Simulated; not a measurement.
# BeP: a trial structure relaxed, part 3 of 4

Aim: relax BeP from this start, CoSn type (P6/mmm, No. 191), and see where it ends.

DFT PBE, scalar-relativistic, plane waves, PAW. Earlier steps stand in the parts before.

## (5) Random kick, then relaxation (candidate A)

Atoms are moved at random (σ = 0.15 Å a coordinate) and the cell is strained at random by about 1.5 %.

Input file input.yaml:

```yaml
crystal:
  lattice:
    - [0.0263554701, -0.0214613508, 4.1984257879]
    - [4.4872476962, -0.0391962878, 0.0284948621]
    - [-2.2775688291, 4.0203883948, -0.0343422212]
  atoms:
    - { symbol: Be, position: [0.0159646404, 0.5380960587, 0.0443644013] }
    - { symbol: Be, position: [-0.0513394866, 0.5090204561, 0.5027055947] }
    - { symbol: Be, position: [0.02884027, -0.0122054032, 0.5428780251] }
    - { symbol: P, position: [-0.0064345844, -0.0311740007, -0.0367976528] }
    - { symbol: P, position: [0.4905291255, 0.3428067422, 0.642145078] }
    - { symbol: P, position: [0.5224400351, 0.653456147, 0.3047045536] }
basis:
  ecutwfc: 420
kpoints:
  mp_grid: { grid: [6, 6, 6] }
hamiltonian:
  xc: pbe
scf:
  occupations: { method: gaussian, width: 0.1 }
output:
  forces: true
  stress: true
  eigenvalues: true
relax:
  adjacent_minimum: "off"
  f_tol: 0.015
  max_steps: 120
  cell: { stress_tol: 0.15 }
```

Command:

```console
$ dft run input.yaml --threads 1 --pin off --max-ram 2560MiB --backend cpu --events-out ev --progress --plain --runs-dir out
```

Standard output:

```text
Warning: RAYON_NUM_THREADS=1 ignored (pool sized by the plan → 1); use --threads N
Engine: dft, aarch64-unknown-linux-gnu
Pseudopotentials: kind: paw
Pseudopotential: Be, paw, valence charge 2, recommended cutoff 420 eV (normal), Be.paw
Pseudopotential: P, paw, valence charge 5, recommended cutoff 420 eV (normal), P.paw
Functional definition: PBE
  parameter kappa = 0.804
  parameter beta = 0.06672455060314922
  exchange = pbe_x(kappa = kappa, mu = beta*pi^2/3)
  correlation = pbe_c(beta = beta)
Crystal: 6 atoms, lattice volume = 75.362 Å³
Basis set: ecut = 420 eV, 1471 PW (Γ), exchange–correlation on 60×60×64 points (8 copies of the dense FFT grid, shifted against one another)
Bands: 17, of which v1, the nominal top of the filled ones, is band 11 counted from 1 (10 counted from 0)
Symmetry: 1 space group operations
Space group: P1 (ITA 1), of the structure as read, at distance tolerance 4.2e-5 Å
k-points: 112 of 216 (time reversal used)
Non-local potential: Be, projectors of the file, l = 0: 2, l = 1: 2, l = 2: 1
Non-local potential: P, projectors of the file, l = 0: 2, l = 1: 2, l = 2: 2
PAW form: soft (Blöchl's): semilocal exchange-correlation on the pseudo side does not see the compensation charge
PAW one-centre angular grid: Be, 110 points (default); XC on 64 Gauss nodes
PAW one-centre angular grid: P, 110 points (default); XC on 64 Gauss nodes
Initial density: superposition of atomic densities (neutral atoms: chi_scale 0, normalization atom), corrected by the library's trained network
Initial wavefunctions: pseudopotential atomic-orbital guess
Functional: x = pbe(κ = 0.804, μ = 0.2195149727645171), c = pbe(β = 0.06672455060314922)
SCF iter   1: F=—  HF=-2543.012194 eV  |F-HF|=—  |Δ(HF+E_count)|=         —  Δρ=4.04e-3  dr2=1.41e-2  ethr=1.77e-3  ⟨swp⟩=7.5  Hψ=13073  notcnv=0
preconditioner: auto → Kerker (q_TF=auto, 2.205 Å⁻¹)  [metal: Δε(μ)=0.025 eV  Ē_g=8.881 eV  σ=0.100 eV  W_gap=0.14  n_scr=18 (ndim 8)  ℏωp=19.6 eV  f_vac=0.000  D(μ)=1.23/eV (n_scr^D=8)]
SCF iter   2: F=—  HF=-2543.011488 eV  |F-HF|=—  |Δ(HF+E_count)|=   7.06e-4  Δρ=2.41e-3  dr2=4.92e-3  ethr=6.70e-5  ⟨swp⟩=1.5  Hψ=3060  notcnv=0
SCF iter   3: F=—  HF=-2543.010895 eV  |F-HF|=—  |Δ(HF+E_count)|=   5.93e-4  Δρ=6.13e-4  dr2=6.32e-4  ethr=2.34e-5  ⟨swp⟩=2.0  Hψ=2811  notcnv=0
SCF iter   4: F=—  HF=-2543.010837 eV  |F-HF|=—  |Δ(HF+E_count)|=   5.80e-5  Δρ=2.88e-4  dr2=1.56e-4  ethr=3.01e-6  ⟨swp⟩=1.0  Hψ=1742  notcnv=0
SCF iter   5: F=—  HF=-2543.010827 eV  |F-HF|=—  |Δ(HF+E_count)|=   1.02e-5  Δρ=6.88e-5  dr2=5.00e-6  ethr=7.45e-7  ⟨swp⟩=2.7  Hψ=2795  notcnv=0
SCF iter   6: F=—  HF=-2543.010864 eV  |F-HF|=—  |Δ(HF+E_count)|=   3.74e-5  Δρ=2.78e-5  dr2=8.52e-7  ethr=2.38e-8  ⟨swp⟩=2.7  Hψ=2820  notcnv=0
SCF iter   7: F=-2543.010864 eV  HF=-2543.010864 eV  |F-HF|=7.79e-9  |Δ(HF+E_count)|=   8.10e-8  Δρ=5.11e-6  dr2=2.81e-8  ethr=4.76e-10  ⟨swp⟩=7.1  Hψ=10342  notcnv=0
SCF 1 converged in 7 iterations: F = -2543.010864 eV  dr2 = 2.81e-8
relax step   1: F+E_penalty+E_count = -2543.01086406 eV  Δ(F+E_penalty+E_count) = +0.000e0 eV  max|allowed force component| = 1.829e0 eV/Å  Δτ_max = 0.0000 Å  P = +1.910 GPa  Ω = 75.362 Å³  (7 SCF iters, dr2 threshold 1.00e-7 eV, accepted)
Crystal: 6 atoms, lattice volume = 74.366 Å³
Basis set: ecut = 420 eV, 1453 PW (Γ), exchange–correlation on 60×60×64 points (8 copies of the dense FFT grid, shifted against one another)
Initial density: handed on by an earlier stage of this run
Initial wavefunctions: those handed on with the density
iter 1 solved again at ethr=2.95e-4 eV; its pass at ethr=3.10e-3 eV (dr2=6.20e-2 eV) is discarded
SCF iter   1: F=—  HF=-2543.256312 eV  |F-HF|=—  |Δ(HF+E_count)|=         —  Δρ=6.15e-3  dr2=6.05e-2  ethr=2.95e-4  ⟨swp⟩=1.0  Hψ=13722  notcnv=0
preconditioner: auto → Kerker (q_TF=auto, 2.210 Å⁻¹)  [metal: Δε(μ)=0.012 eV  Ē_g=8.944 eV  σ=0.100 eV  W_gap=0.07  n_scr=16 (ndim 8)  ℏωp=19.7 eV  f_vac=0.000  D(μ)=1.28/eV (n_scr^D=8)]
SCF iter   2: F=—  HF=-2543.243112 eV  |F-HF|=—  |Δ(HF+E_count)|=   1.32e-2  Δρ=3.50e-3  dr2=1.87e-2  ethr=2.88e-4  ⟨swp⟩=1.0  Hψ=1904  notcnv=0
SCF iter   3: F=—  HF=-2543.236894 eV  |F-HF|=—  |Δ(HF+E_count)|=   6.22e-3  Δρ=3.82e-4  dr2=2.00e-4  ethr=8.90e-5  ⟨swp⟩=2.7  Hψ=2873  notcnv=0
SCF iter   4: F=—  HF=-2543.236842 eV  |F-HF|=—  |Δ(HF+E_count)|=   5.25e-5  Δρ=1.24e-4  dr2=1.05e-5  ethr=9.55e-7  ⟨swp⟩=2.5  Hψ=2954  notcnv=0
SCF iter   5: F=-2543.236841 eV  HF=-2543.236841 eV  |F-HF|=6.23e-8  |Δ(HF+E_count)|=   1.18e-6  Δρ=1.83e-5  dr2=3.65e-7  ethr=2.86e-9  ⟨swp⟩=7.4  Hψ=11009  notcnv=0
SCF 2 converged in 5 iterations: F = -2543.236841 eV  dr2 = 3.65e-7
relax step   2: F+E_penalty+E_count = -2543.23684054 eV  Δ(F+E_penalty+E_count) = -2.260e-1 eV  max|allowed force component| = 1.132e0 eV/Å  Δτ_max = 0.0715 Å  P = +1.443 GPa  Ω = 74.366 Å³  energy of the carried Pulay correction = +1.780e-4 eV  (5 SCF iters, dr2 threshold 6.00e-7 eV, accepted)
Crystal: 6 atoms, lattice volume = 74.741 Å³
Basis set: ecut = 420 eV, 1475 PW (Γ), exchange–correlation on 60×60×64 points (8 copies of the dense FFT grid, shifted against one another)
iter 1 solved again at ethr=1.47e-3 eV; its pass at ethr=3.10e-3 eV (dr2=3.08e-1 eV) is discarded
SCF iter   1: F=—  HF=-2543.621865 eV  |F-HF|=—  |Δ(HF+E_count)|=         —  Δρ=1.49e-2  dr2=3.11e-1  ethr=1.47e-3  ⟨swp⟩=1.0  Hψ=15031  notcnv=0
preconditioner: auto → Kerker (q_TF=auto, 2.208 Å⁻¹)  [metal: Δε(μ)=0.019 eV  Ē_g=8.992 eV  σ=0.100 eV  W_gap=0.11  n_scr=18 (ndim 8)  ℏωp=19.7 eV  f_vac=0.000  D(μ)=1.25/eV (n_scr^D=8)]
SCF iter   2: F=—  HF=-2543.555263 eV  |F-HF|=—  |Δ(HF+E_count)|=   6.66e-2  Δρ=8.52e-3  dr2=9.63e-2  ethr=1.47e-3  ⟨swp⟩=1.0  Hψ=1904  notcnv=0
SCF iter   3: F=—  HF=-2543.525174 eV  |F-HF|=—  |Δ(HF+E_count)|=   3.01e-2  Δρ=1.05e-3  dr2=9.85e-4  ethr=4.59e-4  ⟨swp⟩=2.6  Hψ=3485  notcnv=0
SCF iter   4: F=—  HF=-2543.524990 eV  |F-HF|=—  |Δ(HF+E_count)|=   1.84e-4  Δρ=3.43e-4  dr2=8.43e-5  ethr=4.69e-6  ⟨swp⟩=2.3  Hψ=3067  notcnv=0
SCF iter   5: F=—  HF=-2543.524945 eV  |F-HF|=—  |Δ(HF+E_count)|=   4.54e-5  Δρ=4.91e-5  dr2=2.10e-6  ethr=4.01e-7  ⟨swp⟩=2.1  Hψ=3017  notcnv=0
SCF iter   6: F=-2543.524945 eV  HF=-2543.524945 eV  |F-HF|=6.91e-8  |Δ(HF+E_count)|=   1.94e-7  Δρ=1.39e-5  dr2=2.12e-7  ethr=2.86e-9  ⟨swp⟩=6.7  Hψ=9805  notcnv=0
SCF 3 converged in 6 iterations: F = -2543.524945 eV  dr2 = 2.12e-7
relax step   3: F+E_penalty+E_count = -2543.52494520 eV  Δ(F+E_penalty+E_count) = -2.881e-1 eV  max|allowed force component| = 5.190e-1 eV/Å  Δτ_max = 0.2000 Å  P = +1.161 GPa  Ω = 74.741 Å³  energy of the carried Pulay correction = +1.108e-4 eV  (6 SCF iters, dr2 threshold 6.00e-7 eV, accepted)
[... from here on, the SCF cycles and remarks between the steps are left out ...]
relax step   4: F+E_penalty+E_count = -2543.78325566 eV  Δ(F+E_penalty+E_count) = -2.583e-1 eV  max|allowed force component| = 6.234e-1 eV/Å  Δτ_max = 0.1958 Å  P = +1.585 GPa  Ω = 76.157 Å³  energy of the carried Pulay correction = -1.404e-4 eV  (6 SCF iters, dr2 threshold 6.00e-7 eV, accepted)
relax step   5: F+E_penalty+E_count = -2543.98714729 eV  Δ(F+E_penalty+E_count) = -2.039e-1 eV  max|allowed force component| = 5.053e-1 eV/Å  Δτ_max = 0.1951 Å  P = +1.828 GPa  Ω = 78.566 Å³  energy of the carried Pulay correction = -5.571e-4 eV  (7 SCF iters, dr2 threshold 6.00e-7 eV, accepted)
relax step   6: F+E_penalty+E_count = -2544.17052525 eV  Δ(F+E_penalty+E_count) = -1.834e-1 eV  max|allowed force component| = 4.157e-1 eV/Å  Δτ_max = 0.0800 Å  P = +1.260 GPa  Ω = 79.800 Å³  energy of the carried Pulay correction = -7.654e-4 eV  (5 SCF iters, dr2 threshold 6.00e-7 eV, accepted)
relax step   7: F+E_penalty+E_count = -2544.33673999 eV  Δ(F+E_penalty+E_count) = -1.662e-1 eV  max|allowed force component| = 2.273e-1 eV/Å  Δτ_max = 0.0725 Å  P = +1.385 GPa  Ω = 80.339 Å³  energy of the carried Pulay correction = -8.556e-4 eV  (6 SCF iters, dr2 threshold 6.00e-7 eV, accepted)
relax step   8: F+E_penalty+E_count = -2544.43992338 eV  Δ(F+E_penalty+E_count) = -1.032e-1 eV  max|allowed force component| = 1.940e-1 eV/Å  Δτ_max = 0.0792 Å  P = +0.827 GPa  Ω = 81.866 Å³  energy of the carried Pulay correction = -1.107e-3 eV  (6 SCF iters, dr2 threshold 6.00e-7 eV, accepted)
relax step   9: F+E_penalty+E_count = -2544.43581122 eV  Δ(F+E_penalty+E_count) = +4.112e-3 eV  max|allowed force component| = 1.648e-1 eV/Å  Δτ_max = 0.1555 Å  P = -0.926 GPa  Ω = 83.766 Å³  energy of the carried Pulay correction = -1.414e-3 eV  (6 SCF iters, dr2 threshold 6.00e-7 eV, rejected (line search))
relax step  10: F+E_penalty+E_count = -2544.47970830 eV  Δ(F+E_penalty+E_count) = -3.978e-2 eV  max|allowed force component| = 1.158e-1 eV/Å  Δτ_max = 0.0495 Å  P = -0.237 GPa  Ω = 82.405 Å³  energy of the carried Pulay correction = -1.195e-3 eV  (9 SCF iters, accepted)
relax step  11: F+E_penalty+E_count = -2544.51354747 eV  Δ(F+E_penalty+E_count) = -3.384e-2 eV  max|allowed force component| = 3.205e-1 eV/Å  Δτ_max = 0.0854 Å  P = -0.516 GPa  Ω = 82.482 Å³  energy of the carried Pulay correction = -1.207e-3 eV  (6 SCF iters, dr2 threshold 6.00e-7 eV, accepted)
relax step  12: F+E_penalty+E_count = -2544.48700668 eV  Δ(F+E_penalty+E_count) = +2.654e-2 eV  max|allowed force component| = 6.886e-1 eV/Å  Δτ_max = 0.1447 Å  P = +0.456 GPa  Ω = 82.436 Å³  energy of the carried Pulay correction = -1.200e-3 eV  (6 SCF iters, dr2 threshold 6.00e-7 eV, rejected (line search))
relax step  13: F+E_penalty+E_count = -2544.56051713 eV  Δ(F+E_penalty+E_count) = -4.697e-2 eV  max|allowed force component| = 1.704e-1 eV/Å  Δτ_max = 0.0724 Å  P = -0.137 GPa  Ω = 82.148 Å³  energy of the carried Pulay correction = -1.153e-3 eV  (8 SCF iters, accepted)
relax step  14: F+E_penalty+E_count = -2544.56189185 eV  Δ(F+E_penalty+E_count) = -1.375e-3 eV  max|allowed force component| = 1.126e-1 eV/Å  Δτ_max = 0.0413 Å  P = +0.023 GPa  Ω = 82.601 Å³  energy of the carried Pulay correction = -1.226e-3 eV  (5 SCF iters, dr2 threshold 6.00e-7 eV, accepted)
relax step  15: F+E_penalty+E_count = -2544.56971913 eV  Δ(F+E_penalty+E_count) = -7.827e-3 eV  max|allowed force component| = 1.149e-2 eV/Å  Δτ_max = 0.0172 Å  P = +0.072 GPa  Ω = 82.210 Å³  energy of the carried Pulay correction = -1.163e-3 eV  (5 SCF iters, dr2 threshold 6.00e-7 eV, accepted)
relax step  16: F+E_penalty+E_count = -2544.57004762 eV  Δ(F+E_penalty+E_count) = -3.285e-4 eV  max|allowed force component| = 1.029e-2 eV/Å  Δτ_max = 0.0027 Å  P = -0.057 GPa  Ω = 82.290 Å³  energy of the carried Pulay correction = -1.176e-3 eV  (4 SCF iters, dr2 threshold 2.16e-7 eV, accepted)
relax step  17: F+E_penalty+E_count = -2544.63443597 eV  Δ(F+E_penalty+E_count) = -6.439e-2 eV  max|allowed force component| = 1.259e-2 eV/Å  Δτ_max = 0.0000 Å  P = +0.631 GPa  Ω = 82.290 Å³  stress off target by 1.70e0 GPa  SCF on the basis re-selected at this cell (its energy is not comparable with the rows above)  (5 SCF iters)
relax step  18: F+E_penalty+E_count = -2544.63943879 eV  Δ(F+E_penalty+E_count) = -5.003e-3 eV  max|allowed force component| = 1.295e-1 eV/Å  Δτ_max = 0.0231 Å  P = +0.333 GPa  Ω = 83.130 Å³  energy of the carried Pulay correction = -1.211e-4 eV  (5 SCF iters, dr2 threshold 6.00e-7 eV, accepted)
relax step  19: F+E_penalty+E_count = -2544.64191770 eV  Δ(F+E_penalty+E_count) = -2.479e-3 eV  max|allowed force component| = 1.882e-2 eV/Å  Δτ_max = 0.0154 Å  P = +0.124 GPa  Ω = 83.091 Å³  energy of the carried Pulay correction = -1.149e-4 eV  (4 SCF iters, dr2 threshold 6.00e-7 eV, accepted)
relax step  20: F+E_penalty+E_count = -2544.64196173 eV  Δ(F+E_penalty+E_count) = -4.404e-5 eV  max|allowed force component| = 1.744e-2 eV/Å  Δτ_max = 0.0025 Å  P = -0.047 GPa  Ω = 83.219 Å³  energy of the carried Pulay correction = -1.361e-4 eV  (5 SCF iters, dr2 threshold 5.90e-8 eV, accepted)
relax step  21: F+E_penalty+E_count = -2544.64200524 eV  Δ(F+E_penalty+E_count) = -4.350e-5 eV  max|allowed force component| = 2.597e-3 eV/Å  Δτ_max = 0.0019 Å  P = -0.009 GPa  Ω = 83.212 Å³  energy of the carried Pulay correction = -1.349e-4 eV  (4 SCF iters, dr2 threshold 1.90e-8 eV, accepted)
Basis set: ecut = 420 eV, 1605 PW (Γ), exchange–correlation on 80×60×60 points (8 copies of the dense FFT grid, shifted against one another)
iter 1 solved again at ethr=5.90e-6 eV; its pass at ethr=3.10e-3 eV (dr2=1.24e-3 eV) is discarded
SCF iter   1: F=—  HF=-2544.642105 eV  |F-HF|=—  |Δ(HF+E_count)|=         —  Δρ=1.59e-5  dr2=3.40e-8  ethr=5.90e-6  ⟨swp⟩=3.2  Hψ=18248  notcnv=0
eigensolver tolerance schedule: the retry pair's looser diagonalisation over-reported the residual by 36418.13 of it (diagonalisation noise at an unbounded share of the residual, at the tolerance the schedule requests for it); recorded, not acted on — ethr = c·dr2/N_el stays at c = 1.0e-1
preconditioner: auto → Kerker (q_TF=auto, 2.169 Å⁻¹)  [metal: Δε(μ)=0.026 eV  Ē_g=9.170 eV  σ=0.100 eV  W_gap=0.15  n_scr=20 (ndim 8)  ℏωp=18.7 eV  f_vac=0.000  D(μ)=1.06/eV (n_scr^D=2)]
SCF iter   2: F=—  HF=-2544.642172 eV  |F-HF|=—  |Δ(HF+E_count)|=   6.73e-5  Δρ=8.43e-6  dr2=1.25e-8  ethr=1.62e-10  ⟨swp⟩=3.7  Hψ=4521  notcnv=0
SCF iter   3: F=—  HF=-2544.642172 eV  |F-HF|=—  |Δ(HF+E_count)|=   6.21e-8  Δρ=2.99e-6  dr2=2.85e-9  ethr=5.97e-11  ⟨swp⟩=2.4  Hψ=3126  notcnv=0
SCF iter   4: F=-2544.642172 eV  HF=-2544.642172 eV  |F-HF|=1.73e-11  |Δ(HF+E_count)|=   7.78e-9  Δρ=3.81e-7  dr2=1.74e-10  ethr=2.57e-12  ⟨swp⟩=5.3  Hψ=10725  notcnv=0
SCF 22 converged in 4 iterations: F = -2544.642172 eV  dr2 = 1.74e-10
relax step  22: F+E_penalty+E_count = -2544.64217226 eV  Δ(F+E_penalty+E_count) = -1.670e-4 eV  max|allowed force component| = 2.601e-3 eV/Å  Δτ_max = 0.0000 Å  P = -0.008 GPa  Ω = 83.212 Å³  stress off target by 1.91e-2 GPa  SCF on the basis re-selected at this cell (its energy is not comparable with the rows above)  (4 SCF iters)
basis re-selected at this cell: Δ(F+E_penalty+E_count) = -1.670e-4 eV, ΔP = +0.001 GPa vs the last step (what re-selecting the basis moved, of the pressure what is left beyond the Pulay correction that the steps carried, after the strain that the cell walked since its last selection, with what the two solves' SCF thresholds leave and, on support functions, any second-order correction that the steps lacked; it is no measure of the basis error at this ecutwfc). The dense FFT grid was sized anew with the basis: this SCF ran on 40×30×30 points, the steps before it on 36×30×30, so part of this shift can come from that change (see relax.cell in the input reference). This SCF's stress stands 1.91e-2 GPa from its target on what of the cell is left free (relax.cell.stress_tol is 1.50e-1 GPa) and its largest allowed force component is 2.60e-3 eV/Å (relax.f_tol is 1.50e-2 eV/Å): within both
SCF converged after 4 iterations
Free energy (F): -2544.642172 eV
Harris-Foulkes:  -2544.642172 eV  (|F-HF|=1.73e-11)
Internal energy: -2544.636860 eV  (E = F + TS)
E sigma→0 (E₀):  -2544.639516 eV
Entropy (-TS):   -0.005312 eV (-0.885 meV/atom)
Fermi energy:    7.766965 eV
--- Per-component energies (eV) ---
  E_band       = 28.887123
  E_kinetic    = 271.110763
  E_local      = -194.339446  (includes V_loc(G=0)·N_el)
  E_nonlocal   = 114.919782
  E_hartree    = 53.699706
  E_xc         = -242.806482
  E_vxc        = -243.521222  (∫ρ·V_xc dr)
  E_paw        = -1886.501733  (= ΣΔE_a)
  E_vpaw       = -26.682183  (= ΣTr[D̂ρ^β])
  E_aug_tail   = 0.000008  (compensation charges beyond the density's cutoff)
  E_ewald      = -660.719457
  E_smearing   = -0.005312  (= −TS)
  E_closure    = 0.000000  (closes the sum)
  Σ components = -2544.642172   (vs F -2544.642172, Δ=0.00e0)
--- Forces (eV/Å), atoms counted from 1 ---
  atom   1  Be    -0.00022399    -0.00000140     0.00034789
  atom   2  Be    -0.00003774    -0.00018753     0.00067052
  atom   3  Be    -0.00029530     0.00016509     0.00023488
  atom   4  P      0.00036542    -0.00007977    -0.00260029
  atom   5  P     -0.00016176     0.00118124     0.00068653
  atom   6  P      0.00035339    -0.00107758     0.00066250
  max |Σ_I F_I| component: 2.04e-6 eV/Å
--- Stress (GPa, compression-positive) ---
       -0.010498       0.002471       0.000446
        0.002472      -0.018354       0.000166
        0.000446       0.000166       0.003698
  P = ⅓ Tr σ = -0.0084 GPa (-0.084 kbar)
--- Band table (eV; the first three rows and the last of 112) ---
  k-point 0: bands = ["-7.1802", "-3.7546", "-0.0026", "0.7775", "1.2107", "3.2174", "4.1144", "4.3945", "6.1630", "6.7331", "6.9068", "7.1600", "9.2384", "9.7444", "10.3657", "10.6283", "11.2378"]
  k-point 1: bands = ["-6.9265", "-3.6300", "-1.1693", "0.2276", "2.5778", "2.9320", "3.2688", "4.8355", "5.5423", "6.4450", "7.0649", "7.7754", "8.7625", "9.6585", "10.3407", "10.8731", "11.3801"]
  k-point 2: bands = ["-6.1774", "-3.5617", "-2.9030", "0.8261", "1.7998", "2.3026", "3.7581", "4.2580", "4.6667", "5.9855", "7.3111", "8.2449", "9.6737", "10.6437", "10.9779", "12.0443", "12.7999"]
  k-point 111: bands = ["-6.1338", "-3.4938", "-1.9062", "-0.2761", "0.6770", "2.0465", "3.6838", "4.0203", "4.1817", "6.6740", "8.6381", "8.6818", "10.5312", "11.1568", "11.2680", "12.1155", "12.1315"]
--- Relaxed structure (20 steps of the walk, 18 accepted, 2 SCFs on fresh bases) ---
  F+E_penalty+E_count = -2544.64217226 eV   max|allowed force component| = 2.601e-3 eV/Å   (the final SCF, on the basis selected at the relaxed cell)
  cell:  # Å, volume = 83.2124 Å³
    - [-0.00590311448726534, 0.004690587533832096, 5.46908022183402]
    - [4.186830302201149, 0.007320562508395134, 0.0045205811673492205]
    - [-2.0868175743622683, 3.6303731694254693, -0.005384365553893197]
  atoms:
    - { symbol: Be, position: [0.14419113865235275, 0.5000067932820511, -9.163933051676063e-6] }
    - { symbol: Be, position: [-0.2192241715957045, 0.5000046671295898, 0.5000270036167981] }
    - { symbol: Be, position: [0.14417398126371933, 2.283253239353193e-5, 0.49997204735267875] }
    - { symbol: P, position: [-0.04193773098418945, -5.045678909248172e-7, -1.31080833822713e-6] }
    - { symbol: P, position: [0.48640402928647153, 0.30340795551581523, 0.6965529550546259] }
    - { symbol: P, position: [0.48639275337735055, 0.6965582562080402, 0.3034584686172861] }
```

It took 6.1 min on 1 thread of Arm Neoverse V2, shared host; peak memory 0.42 GiB.

Step by step:

| step | E - E(step 1) (eV/cell) | largest force component (eV/Å) | pressure (GPa) | volume (Å³) |
| --- | --- | --- | --- | --- |
| 1 | 0.0000 | 1.8293 | 1.91 | 75.36 |
| 2 | -0.2260 | 1.1321 | 1.44 | 74.37 |
| 3 | -0.5141 | 0.5190 | 1.16 | 74.74 |
| 4 | -0.7724 | 0.6233 | 1.59 | 76.16 |
| 5 | -0.9763 | 0.5053 | 1.83 | 78.57 |
| 6 | -1.1597 | 0.4157 | 1.26 | 79.80 |
| 7 | -1.3259 | 0.2273 | 1.39 | 80.34 |
| 8 | -1.4291 | 0.1940 | 0.83 | 81.87 |
| 9 | -1.4249 | 0.1648 | -0.93 | 83.77 |
| 10 | -1.4688 | 0.1158 | -0.24 | 82.40 |
| 11 | -1.5027 | 0.3205 | -0.52 | 82.48 |
| 12 | -1.4761 | 0.6886 | 0.46 | 82.44 |
| 13 | -1.5497 | 0.1704 | -0.14 | 82.15 |
| 14 | -1.5510 | 0.1126 | 0.02 | 82.60 |
| 15 | -1.5589 | 0.0115 | 0.07 | 82.21 |
| 16 | -1.5592 | 0.0103 | -0.06 | 82.29 |
| 17 | -1.6236 | 0.0126 | 0.63 | 82.29 |
| 18 | -1.6286 | 0.1295 | 0.33 | 83.13 |
| 19 | -1.6311 | 0.0188 | 0.12 | 83.09 |
| 20 | -1.6311 | 0.0174 | -0.05 | 83.22 |
| 21 | -1.6311 | 0.0026 | -0.01 | 83.21 |
| 22 | -1.6313 | 0.0026 | -0.01 | 83.21 |

Step 1 is the start. Steps 17, 22 each repeat the geometry before them on a plane-wave basis chosen anew, so the energy can jump there without any move. Steps 9, 12 were tried and not accepted.

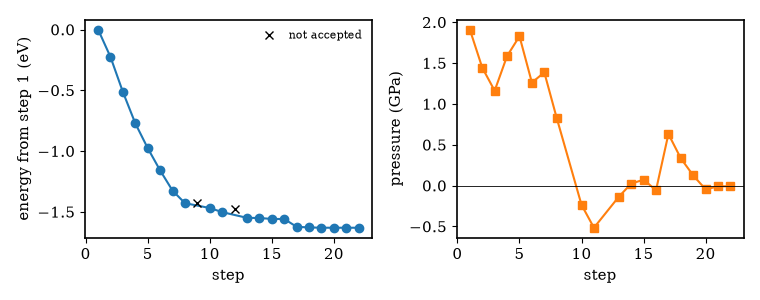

Energy and pressure along the relaxation.

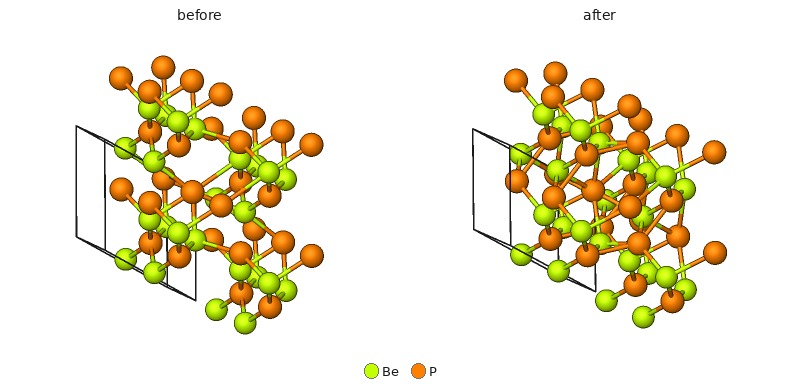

Before and after, at one scale.

|  | before | after | change |
| --- | --- | --- | --- |
| a (Å) | 4.199 | 5.469 | +30.3 % |
| b (Å) | 4.488 | 4.187 | -6.7 % |
| c (Å) | 4.621 | 4.187 | -9.4 % |
| α (°) | 120.03 | 119.79 | -0.2 % |
| β (°) | 90.86 | 90.00 | -0.9 % |
| γ (°) | 89.27 | 90.00 | +0.8 % |
| volume (Å³/atom) | 12.56 | 13.87 | +10.4 % |
| shortest distance (Å) | 1.994 | 2.100 | +5.3 % |
| space group (0.01 Å) | P1 | Cmm2 | changed |

Against the unmoved cell on the same mesh the energy changed by -212.9 meV/atom and the volume by +12.6 %; the space group found is Cmm2 at a tolerance of 0.1 Å. It fell into a lower structure: the start was a saddle or a shallow minimum. That structure is relaxed properly next.

[end of part 3 of 4]
